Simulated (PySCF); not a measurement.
C6H16O2Si (SMILES CCO[Si](C)(C)OCC)

```xyz
25

C     3.3854    1.2974   -0.5177
C     2.1856    0.8066    0.2783
O     1.5072   -0.1755   -0.4624
Si    0.0487   -0.8298   -0.1984
C    -0.2684   -1.8809   -1.7457
C    -0.0265   -1.8939    1.3878
O    -0.9817    0.4335   -0.0606
C    -2.3762    0.4208    0.0921
C    -2.8891    1.8508    0.1752
H     4.0526    0.4664   -0.7305
H     3.0530    1.7232   -1.4605
H     3.9238    2.0540    0.0467
H     2.5137    0.3733    1.2312
H     1.5047    1.6364    0.4944
H     0.4679   -2.6688   -1.8543
H    -0.2357   -1.2745   -2.6453
H    -1.2465   -2.3500   -1.6977
H     0.0563   -1.2749    2.2784
H     0.7800   -2.6199    1.4198
H    -0.9594   -2.4455    1.4625
H    -2.8312   -0.0953   -0.7619
H    -2.6418   -0.1313    1.0019
H    -2.4525    2.3531    1.0344
H    -3.9713    1.8535    0.2724
H    -2.6095    2.3954   -0.7226
```

Geometry: GFN2-xTB.

Level of theory: B3LYP/6-31G*, SCF density, gas phase, non-relativistic in PySCF 2.14.0.

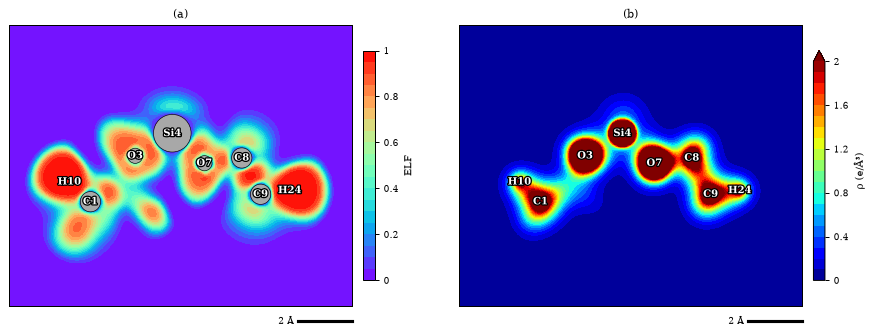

Figure 1. (a) electron localisation function; (b) total electron density on the plane of atoms O7, C8 and C9. Grey discs cover the atomic cores in the ELF map.

**Describe what can be read from this map.**

The section cuts through C, O, Si and H sites.
C–O (1.40 Å): the density is about 2 e/Å³ at the midpoint, with its minimum of 1.7 e/Å³ about 0.5 Å from C; the ELF peaks at about 0.85 between the atoms: a shared but strongly polarised pair.
C–C (1.52 Å): ρ is about 1.7 e/Å³ halfway; the ELF peaks at about 0.95 between the atoms (a covalent bond).
Si–O (1.62 Å): ρ at the midpoint is about 1.2 e/Å³; the ELF peaks at about 0.85 between the atoms: a polar covalent bond.
C–H (1.09 Å): ρ at the midpoint is about 2 e/Å³; the ELF climbs to about 1 towards the hydrogen, as it does in any bond to H; an ordinary covalent bond to hydrogen.
The ELF also peaks beside O7 and O3, away from the bonds: lone-pair regions.

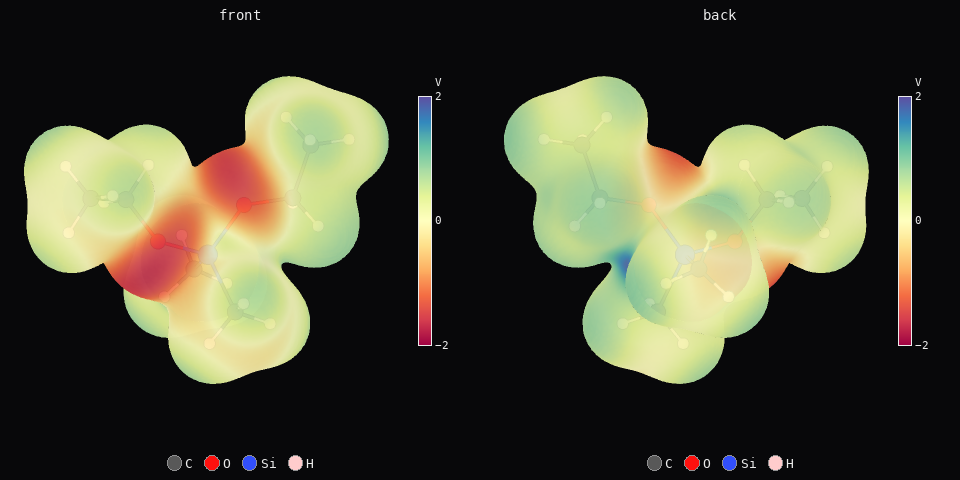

Figure 2. The molecular electrostatic potential painted on the density surface at 0.004 e/bohr³, seen from the front and from behind; red is negative and blue positive.

**Which sites attract a positive test charge, and which a negative one?**

A positive charge is drawn to the negative regions and a negative charge to the positive ones. The most negative region (about −1.7 V, or −39 kcal/mol for a unit charge) lies over O3, the most positive (about +1.5 V, or +35 kcal/mol for a unit charge) over Si4. O3 is a likely acceptor of a hydrogen bond.

The B3LYP/6-31G* NMR shielding run behind this (25 atoms in its input) took 31 s on one thread of Intel Xeon 6975P-C, with a peak memory of 0.87 GiB. The host was shared with other jobs, which can slow a run.
